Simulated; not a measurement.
# States layer by layer in Ba/Mo(110)

The density of states of Ba/Mo(110), projected onto the atoms of each layer (PBE, 6 × 6 k-points in the plane). Symbols along the top name the layers, the dashed line is the Fermi level. The brightest or darkest 1 % of values share one colour.

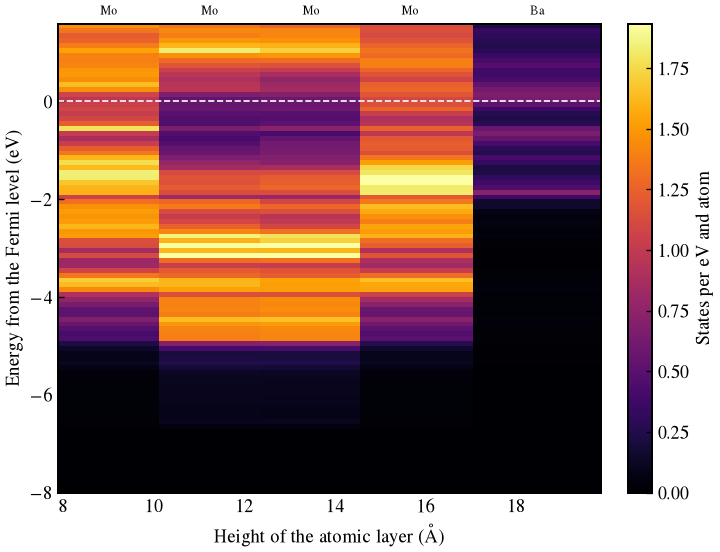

The filled Ba states in this window gather around −0.9 eV: 59 % of them lie within 0.75 eV of it. Within 1 eV of the Fermi level the Mo layer at 9.0 Å has the most states, 1.26 per eV and atom, and the Ba layer at 18.5 Å (one atom a cell, where full layers have four) the fewest, 0.45. There is one Ba atom to 28.1 Å² of surface. Ba sits on the upper face alone, in hollows; whether it would rather sit elsewhere isn't told here. The lower face is bare. Only some of the empty bands were computed, so the map stops below the last of them and may lack states near its top.

Cost of the run (relaxation of atoms and DOS, PBE, BaMo16, 17 atoms, k-mesh 6×6×1, cutoff 420 eV): 9.1 min of wall time on 4 threads of Arm Neoverse V1, shared host.
